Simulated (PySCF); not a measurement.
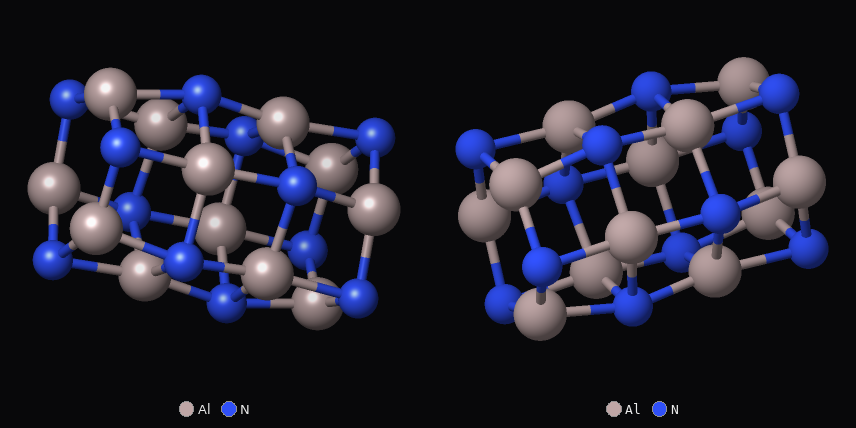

Both panels show the same species.

The geometry was computed by an optimisation with GFN2-xTB. No frequency run is at hand to confirm it as a minimum.

Description:

The molecule is Al12N12. The point group is D3d. Coordination, clear cases only: 6 Al see-saw; 6 N trigonal pyramidal; 6 N see-saw.

The parts below concern this one geometry. Atoms keep their numbers from picture to picture.

Geometry

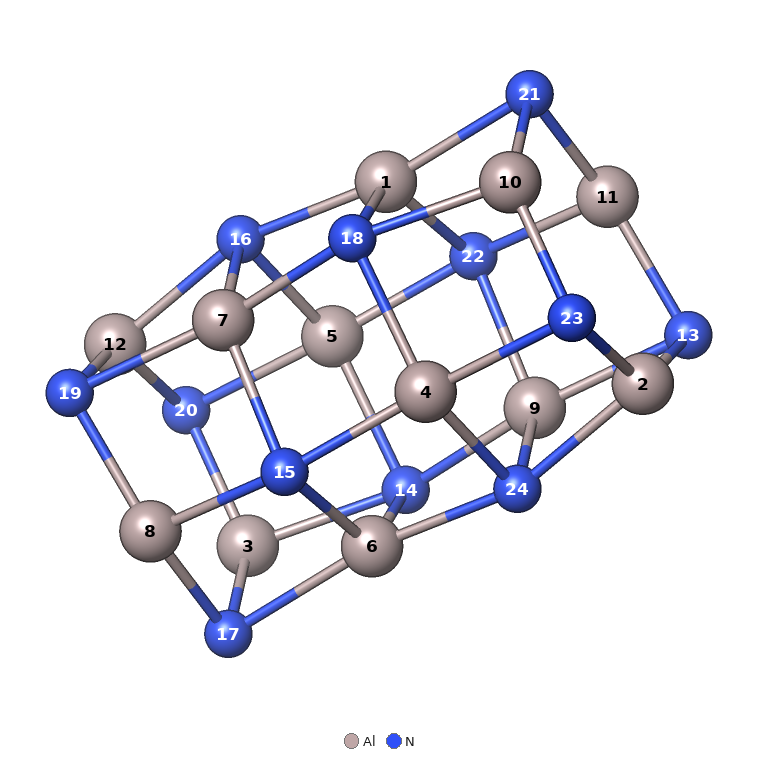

Atoms carry their numbers in the input. No frequency run is at hand to confirm it as a minimum.

Which atoms are bonded, and how long are the bonds? The first entries will do.

```
   bond  length (Å)
Al1–N16       1.883
Al1–N18       1.941
Al1–N21       2.001
Al1–N22       1.941
Al2–N13       1.820
Al2–N23       1.820
Al2–N24       1.923
Al3–N14       1.923
Al3–N17       1.820
Al3–N20       1.820
Al4–N15       1.883
Al4–N18       1.941
Al4–N23       2.001
Al4–N24       1.941
Al5–N14       1.941
Al5–N16       1.941
Al5–N20       2.001
Al5–N22       1.883
Al6–N14       1.941
Al6–N15       1.941
Al6–N17       2.001
Al6–N24       1.883
Al7–N15       1.941
Al7–N16       1.941
```

Electronic properties

No frequency run is at hand to confirm it as a minimum. Method: PBE0/6-31G*, gas phase (PySCF 2.14.0). Excitations: vertical, Tamm–Dancoff approximation.

Give the mean static polarisability at this level.

283.8 bohr³.

Give the HOMO–LUMO gap at this level.

4.12 eV.

Estimate the brightest of the 6 lowest singlets.

3.64 eV.

Estimate the lowest vertical singlet excitation.

3.19 eV.

Charges

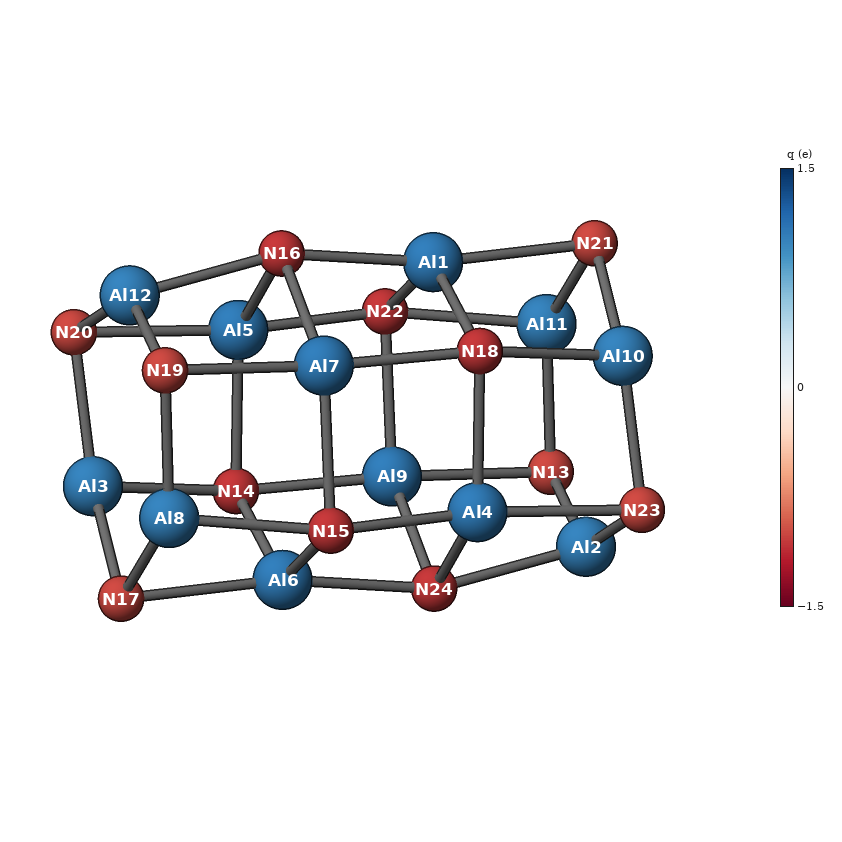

Atoms are coloured by their IAO charges. No frequency run is at hand to confirm it as a minimum. Method: PBE0/6-31G*, gas phase (PySCF 2.14.0).

List the IAO charges.

```tsv
atom	value (e)
Al1	1.04
Al2	1.01
Al3	1.01
Al4	1.04
Al5	1.04
Al6	1.04
Al7	1.04
Al8	1.01
Al9	1.04
Al10	1.01
Al11	1.01
Al12	1.01
N13	−0.99
N14	−1.06
N15	−1.06
N16	−1.06
N17	−0.99
N18	−1.06
N19	−0.99
N20	−0.99
N21	−0.99
N22	−1.06
N23	−0.99
N24	−1.06
```

Core levels

No frequency run is at hand to confirm it as a minimum. Level of theory: delta-SCF UKS SCAN, pcX-2 on the ionised atom, pcseg-1 elsewhere, spin-free X2C (atomic blocks) (PySCF 2.14.0).

Give the core-electron binding energies (to vacuum) of N16 1s.

| atom | level | binding energy (eV) |
| --- | --- | --- |
| N16 | 1s | 402.2 |

The geometry is semi-empirical. Around Al such bond lengths and angles can be off by a tenth of an ångström or more and by several degrees, and values that hang on the shape move with them.

Timing: 3 timed runs behind this (inputs of 24 atoms) took 58 s to 1.9 min of wall time each, on 1 to 2 threads of Arm Neoverse V1 or Arm Neoverse V2. The hosts were shared with other jobs, which can slow a run.
